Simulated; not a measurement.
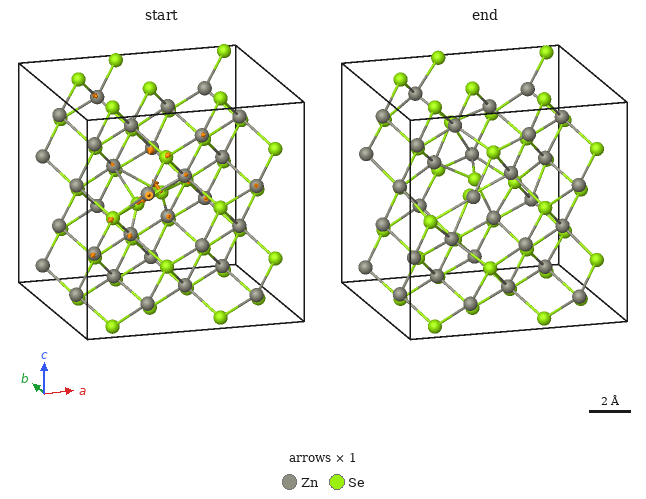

The structure of a defect cell of composition Zn32Se33 (cell charge −2) before (left) and after (right) a relaxation, at one scale. The orange arrows give the displacements, at their true length.

Style: ball-and-stick. Shown: the cell of the calculation (origin shifted), slightly off an axis.

The calculation used DFT, PBEsol, PAW, plane waves. (plane-wave cutoff 420 eV; k-point mesh 1 × 1 × 1; mesh shifted by (0.25, 0.25, 0.25); no spin polarisation; atoms relaxed in a fixed cell; force threshold 0.03 eV/Å; at most 80 steps)

Question: Describe what moved and what it gained.

Answer: Over 17 geometry steps the energy falls by 20.289 eV per cell of the calculation. Largest force component: 39 eV/Å at the start, 0.025 eV/Å at the end. The atom that moves furthest is a Se atom (0.84 Å along [−1 2 2]). By element the largest moves are Se 0.84 Å, Zn 0.66 Å. The lattice vectors keep their values. Near-neighbour distances that change, for instance: Se–Zn 3.632 → 2.475 Å, Se–Zn 3.605 → 2.490 Å, Se–Zn 1.554 → 2.327 Å, Se–Zn 2.768 → 3.259 Å. New bonds form, among them: Se–Zn (3.60 → 2.49 Å), Se–Zn (3.63 → 2.48 Å). Among the angles between lasting bonds that change: Se–Zn–Se 110.1° → 137.7°, Se–Zn–Se 110.8° → 137.9°, Zn–Se–Zn 110.4° → 87.6°. Cost: 17 s on 1 × NVIDIA GB200 with 8 threads of Arm Neoverse-V2, peak memory 2 GiB.

Limits of the set-up: the cell is charged, on a uniform background, and energies carry no finite-size correction.
